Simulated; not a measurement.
```sh
dft run in.yaml --threads 2 --pin off --events-out ev --progress --plain --max-ram 4352MiB
```

```yaml
crystal:
  periodic: [false, false, false]
  atoms:
    - {symbol: O, position_ang: [1.349520, -2.249947, 1.009232]}
    - {symbol: C, position_ang: [1.015101, -1.651306, 0.091235]}
    - {symbol: Si, position_ang: [-0.406567, 0.648567, 0.164538]}
    - {symbol: H, position_ang: [-1.348430, 0.053703, -0.886840]}
    - {symbol: H, position_ang: [0.604350, 1.258147, -0.811597]}
    - {symbol: H, position_ang: [-1.213973, 1.940836, 0.433432]}
basis:
  gaussian: {orbitals: "def2-TZVPPD.json"}
total_charge: -1
hamiltonian: {xc: {name: wB97M-V}}
```

Describe the molecule in this file.

It has 6 atoms: 1 carbon, 3 hydrogen, 1 oxygen and 1 silicon (CH₃OSi⁻). Judged by distances it falls into 2 fragments: CO, SiH3. The point group is Cs. Coordination: 1 Si trigonal pyramidal.

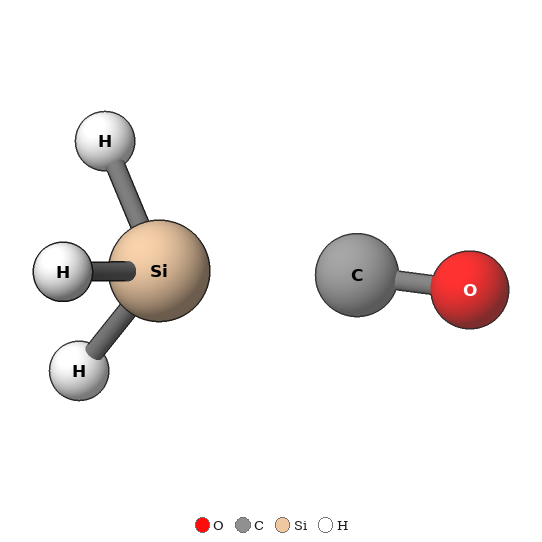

Timing: the wB97M-V/def2-TZVPPD run behind this (6 atoms in its input) needed 8.5 s of wall time on 2 threads of Intel Xeon Platinum 8259CL. The host was shared, and the program was a development build.
